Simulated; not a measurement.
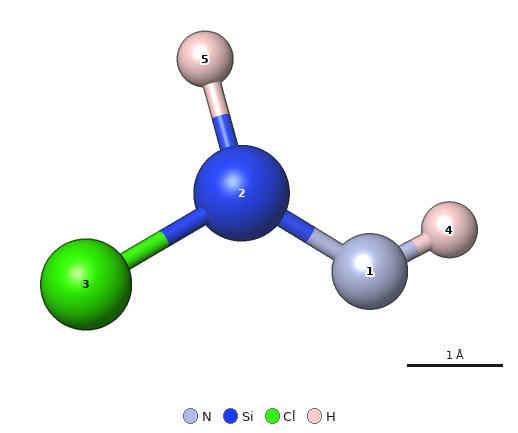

The input geometry (ball-and-stick view, seen at a tilt; atoms are numbered from 1 in the order of the input).

## Run report: SiNH2Cl, single-point calculation

- system: SiNH2Cl
- method: BLYP/def2-SVP, RKS

The geometry was optimised with B3LYP/def2-SVP.

### Input
```yaml
crystal:
  periodic: [false, false, false]
  atoms:
    - {symbol: N, position_ang: [-0.730870, 1.071149, -0.922731]}
    - {symbol: Si, position_ang: [-0.644100, 0.024919, 0.278424]}
    - {symbol: Cl, position_ang: [-1.052788, -1.946180, -0.095154]}
    - {symbol: H, position_ang: [-0.535601, 2.061337, -0.781450]}
    - {symbol: H, position_ang: [-0.310541, 0.149575, 1.719611]}
basis:
  gaussian: {orbitals: def2-SVP}
hamiltonian: {xc: {name: BLYP}}
```

Run as:
```bash
dft run input.yaml --threads 1 --pin off --max-ram 3480MiB --events-out events.jsonl --progress --plain --runs-dir runs
```

### The program's output
```
Functional definition: BLYP
  name "BLYP"
  parameter beta = 0.0042
  parameter a = 0.04918
  parameter b = 0.132
  parameter c = 0.2533
  parameter d = 0.349
  exchange = b88_x(beta = beta)
  correlation = lyp_c(a = a, b = b, c = c, d = d)
679 factors; their error is unknown
mean field evaluation 1: about -21901.8134 eV, gradient 7.6e1 eV
mean field evaluation 2: about -21780.8181 eV, gradient 1.6e2 eV
mean field evaluation 4: about -21914.1709 eV, gradient 1.6e1 eV
mean field evaluation 8: about -21914.8116 eV, gradient 1.6e-1 eV
mean field evaluation 16: about -21914.7556 eV, gradient 2.3e-5 eV
mean field -21914.75564076 eV, -805.3524154429 hartree, gradient 2.7e-5 eV, S^2 0.000000; 0 other end points of the search recorded, 0 dependent functions left out
reference -21914.75591465 eV, -805.3524255083 hartree; 20, 20 occupied and 40, 40 virtual orbitals, 679 factors
Total energy: -21914.75591465 eV, -805.3524255083 hartree
```

### Summary

```tsv
quantity	value
outcome	converged
total energy	−805.352426 hartree
basis functions	60
SCF solution under orbital rotations	stable
hardware	1 thread of Intel Xeon (Granite Rapids), 32 GiB of memory available, shared host
peak memory	0.1 GiB
```

Timing: the run behind this (5 atoms in its input) took 0.46 s of wall time on one thread of Intel Xeon 6975P-C (Granite Rapids). The machine was shared with other jobs. The program was a development build.
